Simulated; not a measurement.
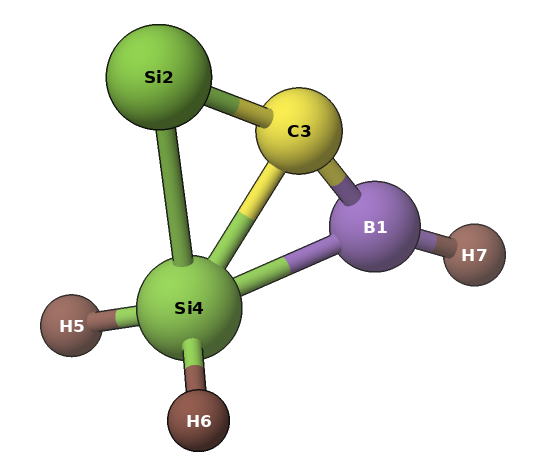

Numbered structure. Computed geometry: PBE-D4/def2-SVP optimisation. No frequency run is at hand to confirm it as a minimum.

What are the angles C3–B1–Si4, C3–B1–H7, Si4–B1–H7, C3–Si2–Si4, B1–C3–Si2, B1–C3–Si4, Si2–C3–Si4, B1–Si4–Si2, B1–Si4–C3, B1–Si4–H5, Si2–Si4–C3, Si2–Si4–H5, C3–Si4–H5, H5–Si4–H6?

| angle | degrees |
| --- | --- |
| C3–B1–Si4 | 66.7 |
| C3–B1–H7 | 151.0 |
| Si4–B1–H7 | 142.3 |
| C3–Si2–Si4 | 52.2 |
| B1–C3–Si2 | 155.3 |
| B1–C3–Si4 | 71.8 |
| Si2–C3–Si4 | 83.5 |
| B1–Si4–Si2 | 85.8 |
| B1–Si4–C3 | 41.5 |
| B1–Si4–H5 | 117.4 |
| Si2–Si4–C3 | 44.3 |
| Si2–Si4–H5 | 108.3 |
| C3–Si4–H5 | 122.0 |
| H5–Si4–H6 | 114.8 |

The run behind this (7 atoms in its input) needed 34 s on 2 threads of Arm Neoverse V1. The host was shared with other jobs. The program was a development build.
